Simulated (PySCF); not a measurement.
# C₄H₆GeO: core binding energies at several levels of theory, part 3 of 4

PySCF 2.14.0. Atoms count from 0.

## Step 7: Core holes by ΔSCF: HF, X2C

The job: settings as JSON, then the geometry in Å.

```
{"job": {"kind": "xps", "xc": "HF"}, "charge": 0, "multiplicity": 1}
C      0.199667    -1.620667    -1.316153
C      0.449341    -1.407941    -0.020198
C      0.900841    -1.840708     1.290144
C      0.480656    -0.589959     1.153764
O      0.253327     0.571445     1.708352
Ge    -0.423543     1.919453     0.670048
H     -0.199390    -0.823441    -1.946564
H      0.389713    -2.593166    -1.773632
H      1.295472    -2.644750     1.905517
H     -1.775455     1.438789     0.130072
H      0.595841     2.189619    -0.442728
H     -0.546733     3.070850     1.668820
```

Level: delta-SCF UKS HF, pcX-2 on the ionised atom, pcseg-1 elsewhere, spin-free X2C.

Log:

```text
ground state, core basis on atom 0 (C), 158 functions
  cycle   1  E = -2321.98640505  |g| = 5.81e-01
  cycle   2  E = -2322.06648083  |g| = 3.16e-01
  cycle   3  E = -2322.08773526  |g| = 8.42e-02
  cycle   4  E = -2322.08985012  |g| = 1.91e-02
  cycle   5  E = -2322.08996273  |g| = 6.34e-03
  cycle   6  E = -2322.08997730  |g| = 1.76e-03
  cycle   7  E = -2322.08997974  |g| = 6.74e-04
  cycle   8  E = -2322.08998010  |g| = 2.08e-04
  E(ground) = -2322.08998010 Eh
hole in C 1s of atom 0
  cycle   1  E = -2310.90018840  |g| = 1.50e+00
  cycle   2  E = -2311.22743024  |g| = 8.51e-01
  cycle   3  E = -2311.47289136  |g| = 1.23e-01
  cycle   4  E = -2311.48039935  |g| = 3.44e-02
  cycle   5  E = -2311.48135717  |g| = 1.77e-02
  cycle   6  E = -2311.48192917  |g| = 9.10e-03
  cycle   7  E = -2311.48209745  |g| = 4.88e-03
  cycle   8  E = -2311.48216448  |g| = 2.69e-03
  cycle   9  E = -2311.48218360  |g| = 1.33e-03
  cycle  10  E = -2311.48218861  |g| = 6.18e-04
  cycle  11  E = -2311.48219003  |g| = 4.09e-04
  E(ion) = -2311.48219003 Eh   <S^2> = 0.7949   hole on atom = 1.000   binding energy = 288.653 eV
ground state, core basis on atom 1 (C), 158 functions
  cycle   1  E = -2322.09538395  |g| = 3.18e-02
  cycle   2  E = -2322.09552223  |g| = 7.97e-03
  cycle   3  E = -2322.09553562  |g| = 4.12e-03
  cycle   4  E = -2322.09553969  |g| = 5.25e-04
  cycle   5  E = -2322.09553981  |g| = 2.69e-04
  E(ground) = -2322.09553981 Eh
hole in C 1s of atom 1
  cycle   1  E = -2310.82592335  |g| = 1.50e+00
  cycle   2  E = -2311.07921720  |g| = 9.70e-01
  cycle   3  E = -2311.38933591  |g| = 1.52e-01
  cycle   4  E = -2311.39993302  |g| = 4.85e-02
  cycle   5  E = -2311.40169790  |g| = 2.73e-02
  cycle   6  E = -2311.40353675  |g| = 2.33e-02
  cycle   7  E = -2311.40563756  |g| = 2.25e-02
  cycle   8  E = -2311.40675055  |g| = 2.26e-02
  cycle   9  E = -2311.40574371  |g| = 2.23e-02
  cycle  10  E = -2311.39817728  |g| = 1.74e-02
[... 30 cycles left out ...]
  cycle  41  E = -2311.39534240  |g| = 6.63e-03
  cycle  42  E = -2311.39533722  |g| = 6.53e-03
  cycle  43  E = -2311.39651804  |g| = 7.67e-03
  cycle  44  E = -2311.39558732  |g| = 6.59e-03
  cycle  45  E = -2311.39591204  |g| = 6.74e-03
  cycle  46  E = -2311.39596394  |g| = 6.78e-03
  cycle  47  E = -2311.39595591  |g| = 6.74e-03
  cycle  48  E = -2311.39289490  |g| = 1.37e-02
  cycle  49  E = -2311.39475514  |g| = 7.48e-03
  cycle  50  E = -2311.39557152  |g| = 6.46e-03
hole again with damping 0.5
  cycle   1  E = -2310.82592335  |g| = 1.50e+00
  cycle   2  E = -2311.07921720  |g| = 9.70e-01
  cycle   3  E = -2311.39453854  |g| = 1.05e-01
  cycle   4  E = -2311.39870977  |g| = 4.78e-02
  cycle   5  E = -2311.40006757  |g| = 3.52e-02
  cycle   6  E = -2311.40197305  |g| = 2.56e-02
  cycle   7  E = -2311.40393066  |g| = 2.34e-02
  cycle   8  E = -2311.40630657  |g| = 2.26e-02
  cycle   9  E = -2311.40703677  |g| = 2.26e-02
  cycle  10  E = -2311.40476416  |g| = 2.18e-02
[... 60 cycles left out ...]
  cycle  71  E = -2311.39664776  |g| = 8.21e-03
  cycle  72  E = -2311.39649349  |g| = 7.96e-03
  cycle  73  E = -2311.39679771  |g| = 8.94e-03
  cycle  74  E = -2311.39386099  |g| = 1.09e-02
  cycle  75  E = -2311.39586317  |g| = 6.77e-03
  cycle  76  E = -2311.39582478  |g| = 6.68e-03
  cycle  77  E = -2311.39594113  |g| = 6.76e-03
  cycle  78  E = -2311.39582246  |g| = 6.66e-03
  cycle  79  E = -2311.39553094  |g| = 6.58e-03
  cycle  80  E = -2311.39547914  |g| = 6.59e-03
hole again, all orbitals by overlap
  cycle   1  E = -2310.82592335  |g| = 1.50e+00
  cycle   2  E = -2311.07921720  |g| = 9.70e-01
  cycle   3  E = -2311.39453854  |g| = 1.05e-01
  cycle   4  E = -2311.39870977  |g| = 4.78e-02
  cycle   5  E = -2311.40006757  |g| = 3.52e-02
  cycle   6  E = -2311.40197305  |g| = 2.56e-02
  cycle   7  E = -2311.40393066  |g| = 2.34e-02
  cycle   8  E = -2311.40630657  |g| = 2.26e-02
  cycle   9  E = -2311.40703677  |g| = 2.26e-02
  cycle  10  E = -2311.40476416  |g| = 2.18e-02
[... 60 cycles left out ...]
  cycle  71  E = -2311.39664776  |g| = 8.21e-03
  cycle  72  E = -2311.39649349  |g| = 7.96e-03
  cycle  73  E = -2311.39679771  |g| = 8.94e-03
  cycle  74  E = -2311.39386099  |g| = 1.09e-02
  cycle  75  E = -2311.39586317  |g| = 6.77e-03
  cycle  76  E = -2311.39582478  |g| = 6.68e-03
  cycle  77  E = -2311.39594113  |g| = 6.76e-03
  cycle  78  E = -2311.39582246  |g| = 6.66e-03
  cycle  79  E = -2311.39553094  |g| = 6.58e-03
  cycle  80  E = -2311.39547914  |g| = 6.59e-03
  E(ion) = -2311.39547914 Eh   <S^2> = 0.9900   hole on atom = 1.000   binding energy = 291.163 eV
ground state, core basis on atom 2 (C), 158 functions
  cycle   1  E = -2322.09348596  |g| = 3.01e-02
  cycle   2  E = -2322.09360192  |g| = 7.42e-03
  cycle   3  E = -2322.09361417  |g| = 3.57e-03
  cycle   4  E = -2322.09361749  |g| = 5.18e-04
  cycle   5  E = -2322.09361767  |g| = 1.92e-04
  E(ground) = -2322.09361767 Eh
hole in C 1s of atom 2
  cycle   1  E = -2310.83550542  |g| = 1.50e+00
  cycle   2  E = -2311.09077775  |g| = 9.74e-01
  cycle   3  E = -2311.41200136  |g| = 1.62e-01
  cycle   4  E = -2311.42427264  |g| = 5.35e-02
  cycle   5  E = -2311.42605621  |g| = 2.47e-02
  cycle   6  E = -2311.42712518  |g| = 1.69e-02
  cycle   7  E = -2311.42806697  |g| = 1.21e-02
  cycle   8  E = -2311.42886602  |g| = 1.05e-02
  cycle   9  E = -2311.42957576  |g| = 9.94e-03
  cycle  10  E = -2311.43011843  |g| = 9.72e-03
  cycle  11  E = -2311.43102464  |g| = 9.07e-03
  cycle  12  E = -2311.43281334  |g| = 3.40e-03
  cycle  13  E = -2311.43267977  |g| = 3.56e-03
  cycle  14  E = -2311.43281998  |g| = 1.12e-03
  cycle  15  E = -2311.43282346  |g| = 7.74e-04
  cycle  16  E = -2311.43282894  |g| = 1.47e-04
  E(ion) = -2311.43282894 Eh   <S^2> = 1.1373   hole on atom = 1.000   binding energy = 290.095 eV
ground state, core basis on atom 3 (C), 158 functions
  cycle   1  E = -2322.09779967  |g| = 3.41e-02
  cycle   2  E = -2322.09797185  |g| = 1.08e-02
  cycle   3  E = -2322.09799580  |g| = 4.75e-03
  cycle   4  E = -2322.09800157  |g| = 6.38e-04
  cycle   5  E = -2322.09800175  |g| = 3.18e-04
  E(ground) = -2322.09800175 Eh
hole in C 1s of atom 3
  cycle   1  E = -2310.76261028  |g| = 1.50e+00
  cycle   2  E = -2310.95931793  |g| = 1.05e+00
  cycle   3  E = -2311.32212037  |g| = 1.78e-01
  cycle   4  E = -2311.33725594  |g| = 4.75e-02
  cycle   5  E = -2311.33935873  |g| = 2.88e-02
  cycle   6  E = -2311.34116209  |g| = 2.54e-02
  cycle   7  E = -2311.34345421  |g| = 2.33e-02
  cycle   8  E = -2311.34622021  |g| = 2.21e-02
  cycle   9  E = -2311.35088392  |g| = 1.73e-02
  cycle  10  E = -2311.35371086  |g| = 9.34e-03
  cycle  11  E = -2311.35332217  |g| = 1.13e-02
  cycle  12  E = -2311.35402193  |g| = 7.77e-03
  cycle  13  E = -2311.35433861  |g| = 7.35e-03
  cycle  14  E = -2311.35469432  |g| = 5.32e-03
  cycle  15  E = -2311.35492938  |g| = 1.49e-03
  cycle  16  E = -2311.35493024  |g| = 6.86e-04
  cycle  17  E = -2311.35493347  |g| = 3.39e-04
  E(ion) = -2311.35493347 Eh   <S^2> = 1.3673   hole on atom = 1.000   binding energy = 292.334 eV
ground state, core basis on atom 4 (O), 158 functions
  cycle   1  E = -2322.12397886  |g| = 4.23e-02
  cycle   2  E = -2322.12418689  |g| = 1.36e-02
  cycle   3  E = -2322.12421691  |g| = 7.29e-03
  cycle   4  E = -2322.12422655  |g| = 9.11e-04
  cycle   5  E = -2322.12422693  |g| = 3.93e-04
  E(ground) = -2322.12422693 Eh
hole in O 1s of atom 4
  cycle   1  E = -2301.50901178  |g| = 2.21e+00
  cycle   2  E = -2301.98859052  |g| = 1.24e+00
  cycle   3  E = -2302.34215922  |g| = 1.42e-01
  cycle   4  E = -2302.34889810  |g| = 5.08e-02
  cycle   5  E = -2302.35016827  |g| = 1.56e-02
  cycle   6  E = -2302.35044484  |g| = 6.58e-03
  cycle   7  E = -2302.35050325  |g| = 2.60e-03
  cycle   8  E = -2302.35051664  |g| = 1.65e-03
  cycle   9  E = -2302.35052466  |g| = 1.46e-03
  cycle  10  E = -2302.35053285  |g| = 1.39e-03
  cycle  11  E = -2302.35054943  |g| = 1.32e-03
  cycle  12  E = -2302.35059072  |g| = 1.14e-03
  cycle  13  E = -2302.35064711  |g| = 7.64e-04
  cycle  14  E = -2302.35066483  |g| = 3.99e-04
  E(ion) = -2302.35066483 Eh   <S^2> = 0.7930   hole on atom = 1.000   binding energy = 538.066 eV
```

It took 1.9 min on 1 thread of Arm Neoverse V2, shared host; peak memory 0.55 GiB.

Why it failed: The run did not converge. Numbers from the part that failed are no properties of the molecule.

## Step 8: Core-electron binding energies: SCAN, X2C

Same as in step 7 but for these lines:

```diff
@@ -1,2 +1,2 @@
-{"job": {"kind": "xps", "xc": "HF"}, "charge": 0, "multiplicity": 1}
+{"job": {"kind": "xps", "basis": "pcX-1"}, "charge": 0, "multiplicity": 1}
 C      0.199667    -1.620667    -1.316153
```

Method: delta-SCF UKS SCAN, pcX-1 on the ionised atom, pcseg-1 elsewhere, spin-free X2C.

Log:

```text
ground state, core basis on atom 0 (C), 137 functions
  cycle   1  E = -2324.94983336  |g| = 6.46e-01
  cycle   2  E = -2324.76605013  |g| = 1.13e+00
  cycle   3  E = -2325.02787278  |g| = 2.74e-01
  cycle   4  E = -2325.04514090  |g| = 6.64e-02
  cycle   5  E = -2325.04599370  |g| = 3.41e-02
  cycle   6  E = -2325.04629181  |g| = 8.00e-03
  cycle   7  E = -2325.04630397  |g| = 3.72e-03
  cycle   8  E = -2325.04630855  |g| = 8.66e-04
  cycle   9  E = -2325.04630907  |g| = 4.71e-04
  E(ground) = -2325.18880915 Eh
hole in C 1s of atom 0
  cycle   1  E = -2313.84635876  |g| = 1.51e+00
  cycle   2  E = -2312.99374784  |g| = 1.88e+00
  cycle   3  E = -2314.28336410  |g| = 5.25e-01
  cycle   4  E = -2314.36068335  |g| = 3.60e-01
  cycle   5  E = -2314.42290825  |g| = 9.46e-02
  cycle   6  E = -2314.42537555  |g| = 5.23e-02
  cycle   7  E = -2314.42653708  |g| = 1.33e-02
  cycle   8  E = -2314.42662446  |g| = 5.11e-03
  cycle   9  E = -2314.42664372  |g| = 2.23e-03
  cycle  10  E = -2314.42664831  |g| = 1.36e-03
  cycle  11  E = -2314.42664940  |g| = 7.41e-04
  cycle  12  E = -2314.42665228  |g| = 4.16e-04
  E(ion) = -2314.56927235 Eh   <S^2> = 0.7725   hole on atom = 1.000   binding energy = 288.972 eV
ground state, core basis on atom 1 (C), 137 functions
  cycle   1  E = -2325.04623819  |g| = 5.23e-02
  cycle   2  E = -2325.04373740  |g| = 1.07e-01
  cycle   3  E = -2325.04686294  |g| = 1.17e-02
  cycle   4  E = -2325.04688554  |g| = 8.19e-03
  cycle   5  E = -2325.04690029  |g| = 2.69e-03
  cycle   6  E = -2325.04690253  |g| = 4.84e-04
  E(ground) = -2325.18957148 Eh
hole in C 1s of atom 1
  cycle   1  E = -2313.78162744  |g| = 1.51e+00
  cycle   2  E = -2312.67234166  |g| = 2.11e+00
  cycle   3  E = -2314.19806170  |g| = 6.07e-01
  cycle   4  E = -2314.22608855  |g| = 5.31e-01
  cycle   5  E = -2314.34893257  |g| = 1.46e-01
  cycle   6  E = -2314.35884307  |g| = 6.43e-02
  cycle   7  E = -2314.36109715  |g| = 1.71e-02
  cycle   8  E = -2314.36142742  |g| = 1.22e-02
  cycle   9  E = -2314.36164073  |g| = 9.91e-03
  cycle  10  E = -2314.36184405  |g| = 5.38e-03
  cycle  11  E = -2314.36192729  |g| = 2.70e-03
  cycle  12  E = -2314.36195168  |g| = 1.35e-03
  cycle  13  E = -2314.36195859  |g| = 9.38e-04
  cycle  14  E = -2314.36196284  |g| = 6.21e-04
  cycle  15  E = -2314.36196546  |g| = 3.29e-04
  E(ion) = -2314.50409830 Eh   <S^2> = 0.8625   hole on atom = 1.000   binding energy = 290.767 eV
ground state, core basis on atom 2 (C), 137 functions
  cycle   1  E = -2325.04672397  |g| = 4.33e-02
  cycle   2  E = -2325.04561737  |g| = 7.76e-02
  cycle   3  E = -2325.04710406  |g| = 1.24e-02
  cycle   4  E = -2325.04713004  |g| = 7.70e-03
  cycle   5  E = -2325.04714623  |g| = 2.21e-03
  cycle   6  E = -2325.04714186  |g| = 4.65e-04
  E(ground) = -2325.19051781 Eh
hole in C 1s of atom 2
  cycle   1  E = -2313.78574746  |g| = 1.51e+00
  cycle   2  E = -2312.46202075  |g| = 2.14e+00
  cycle   3  E = -2314.12536523  |g| = 7.08e-01
  cycle   4  E = -2314.26088725  |g| = 4.96e-01
  cycle   5  E = -2314.36626335  |g| = 1.56e-01
  cycle   6  E = -2314.37601746  |g| = 5.17e-02
  cycle   7  E = -2314.37724429  |g| = 2.29e-02
  cycle   8  E = -2314.37756451  |g| = 7.12e-03
  cycle   9  E = -2314.37767051  |g| = 4.50e-03
  cycle  10  E = -2314.37776847  |g| = 3.27e-03
  cycle  11  E = -2314.37783128  |g| = 2.13e-03
  cycle  12  E = -2314.37785838  |g| = 1.08e-03
  cycle  13  E = -2314.37786301  |g| = 8.17e-04
  cycle  14  E = -2314.37786268  |g| = 2.83e-04
  E(ion) = -2314.52095408 Eh   <S^2> = 0.8279   hole on atom = 1.000   binding energy = 290.334 eV
ground state, core basis on atom 3 (C), 137 functions
  cycle   1  E = -2325.04602390  |g| = 4.83e-02
  cycle   2  E = -2325.04394212  |g| = 1.00e-01
  cycle   3  E = -2325.04649642  |g| = 1.39e-02
  cycle   4  E = -2325.04653025  |g| = 7.71e-03
  cycle   5  E = -2325.04654576  |g| = 1.18e-03
  cycle   6  E = -2325.04654191  |g| = 4.26e-04
  E(ground) = -2325.18975395 Eh
hole in C 1s of atom 3
  cycle   1  E = -2313.71276848  |g| = 1.52e+00
  cycle   2  E = -2311.94318560  |g| = 2.36e+00
  cycle   3  E = -2314.02590419  |g| = 6.98e-01
  cycle   4  E = -2314.11184485  |g| = 5.78e-01
  cycle   5  E = -2314.26350374  |g| = 2.56e-01
  cycle   6  E = -2314.28555150  |g| = 1.17e-01
  cycle   7  E = -2314.29259481  |g| = 3.90e-02
  cycle   8  E = -2314.29367676  |g| = 1.55e-02
  cycle   9  E = -2314.29404056  |g| = 1.08e-02
  cycle  10  E = -2314.29441895  |g| = 9.34e-03
  cycle  11  E = -2314.29463196  |g| = 4.56e-03
  cycle  12  E = -2314.29471919  |g| = 2.60e-03
  cycle  13  E = -2314.29474964  |g| = 1.59e-03
  cycle  14  E = -2314.29476045  |g| = 8.61e-04
  cycle  15  E = -2314.29476271  |g| = 8.75e-04
  cycle  16  E = -2314.29476471  |g| = 3.57e-04
  E(ion) = -2314.43700349 Eh   <S^2> = 0.9729   hole on atom = 1.000   binding energy = 292.597 eV
ground state, core basis on atom 4 (O), 137 functions
  cycle   1  E = -2325.04981835  |g| = 3.78e-02
  cycle   2  E = -2325.04910219  |g| = 6.08e-02
  cycle   3  E = -2325.05001600  |g| = 1.44e-02
  cycle   4  E = -2325.05004740  |g| = 9.57e-03
  cycle   5  E = -2325.05006617  |g| = 2.11e-03
  cycle   6  E = -2325.05006736  |g| = 4.05e-04
  E(ground) = -2325.18998043 Eh
hole in O 1s of atom 4
  cycle   1  E = -2304.40154179  |g| = 2.23e+00
  cycle   2  E = -2301.59548912  |g| = 2.92e+00
  cycle   3  E = -2304.52120136  |g| = 1.09e+00
  cycle   4  E = -2305.10495286  |g| = 5.27e-01
  cycle   5  E = -2305.20601735  |g| = 2.65e-01
  cycle   6  E = -2305.23728998  |g| = 8.97e-02
  cycle   7  E = -2305.24145347  |g| = 2.37e-02
  cycle   8  E = -2305.24172904  |g| = 5.16e-03
  cycle   9  E = -2305.24174809  |g| = 4.31e-03
  cycle  10  E = -2305.24176304  |g| = 2.20e-03
  cycle  11  E = -2305.24177436  |g| = 1.81e-03
  cycle  12  E = -2305.24179745  |g| = 1.62e-03
  cycle  13  E = -2305.24184064  |g| = 1.26e-03
  cycle  14  E = -2305.24185233  |g| = 8.36e-04
  cycle  15  E = -2305.24185579  |g| = 5.95e-04
  cycle  16  E = -2305.24185576  |g| = 8.20e-04
  cycle  17  E = -2305.24185677  |g| = 3.33e-04
  E(ion) = -2305.38373594 Eh   <S^2> = 0.7800   hole on atom = 1.000   binding energy = 538.955 eV
```

Run time: 41 s. Hardware: 1 thread of Arm Neoverse V2, shared host; peak memory 0.55 GiB.

The holes in one table. −ε is the ground-state orbital energy:

```
     hole  stands for                                    environment          ΔSCF (eV)  −ε (eV)   ⟨S²⟩
C1s on C0          C0                           terminal =CH2 carbon             288.97    272.4  0.772
C1s on C1          C1                fully substituted alkene carbon  290.77 (doubtful)    274.2  0.863
C1s on C2          C2  β carbon of an enol-ether or enamine type C=C             290.33    274.1  0.828
C1s on C3          C3                   alkene carbon bearing oxygen  292.60 (doubtful)    276.0  0.973
O1s on O4          O4                         oxygen bonded to C, Ge             538.96    517.8  0.780
```

Doubtful: the ion did not converge, its hole moved, or its ⟨S²⟩ is well above 0.75.

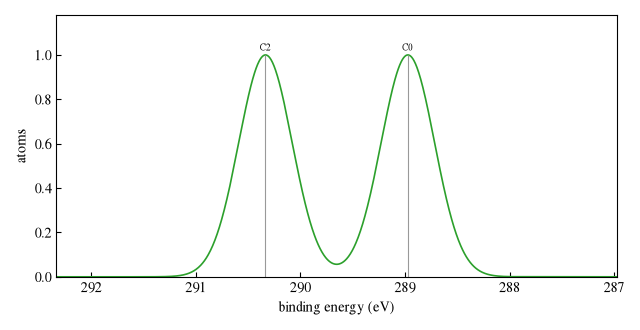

The C1s photoelectron lines, weighted by the number of atoms. Only 2 of the 4 C atoms are covered by sound results. Lines are broadened to a width of 0.60 eV (Gaussian).

(Part 3 of 4 ends here.)
